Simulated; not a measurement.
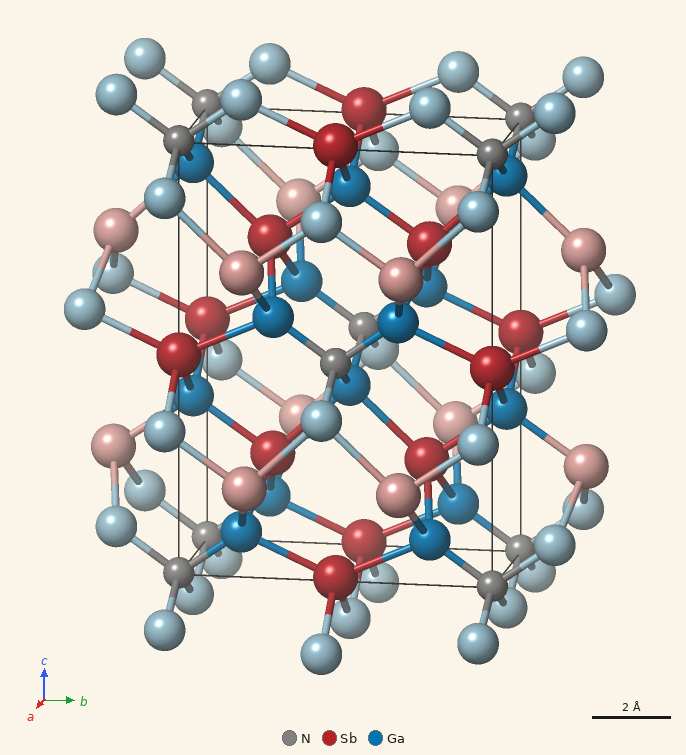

Ball-and-stick representation of a periodic structure, projected slightly off an axis. One conventional unit cell is outlined, and atoms on its boundary appear in each equivalent place. Bonds that leave the box are completed with the atoms at their other ends, in fainter colours.

Ga4Sb3N, space group Amm2 (No. 38), a = 4.061 Å, b = 8.223 Å, c = 11.456 Å, α = 90.00°, β = 90.00°, γ = 90.00°. The model was built from a structure type filled with these elements by a generator (whether the compound takes this form wasn't checked). Earlier steps of the study, as a rule a relaxation of our own, may have changed the cell and positions, so they can lie some per cent off the listed ones. A calculation with the program used it as input.

This one geometry was computed with an electronic-structure code (DFT, plane waves, PAW) at three levels of theory: PBE, r2SCAN and PBE with spin-orbit coupling. It was relaxed beforehand with r2SCAN.

> Which level gives the highest pressure at this volume, and what does that say about its equilibrium volume?

Highest: PBE (2.3 GPa) and PBE with spin-orbit coupling (2.4 GPa), which points to the largest equilibrium volume. Lowest, with the smallest volume: r2SCAN (0.0 GPa). Levels within 0.5 GPa of each other can't be told apart.

> How does the band gap change with the level of theory?

All levels give a metal, though semilocal functionals underestimate gaps and can close a small one.

> Collect the results in a table.

| level | cutoff (eV) | k-mesh of the run's cell | gap (eV) | pressure (GPa) |
| --- | --- | --- | --- | --- |
| PBE | 420 | 6×4×4 | metal | 2.3 |
| r2SCAN | 500 | 6×4×4 | metal | 0.0 |
| PBE with spin-orbit coupling | 420 | 6×4×4 | metal | 2.4 |

Gaps are taken on the k-mesh, the band path or extra points of each run.

Run times: 3 timed runs behind this (inputs of 8 atoms) needed 24 s to 2.1 min of wall time each, on 4 threads of Arm Neoverse V1. For example: r2SCAN single point, 24 s; PBE band structure, 33 s. Launch command: `dft run input.yaml --threads 4 --pin off --max-ram 6451MiB --backend cpu --events-out ev --progress --plain --runs-dir out`. The times give a sense of scale, and aren't a controlled comparison. The hosts were shared with other jobs. The program was a development build.
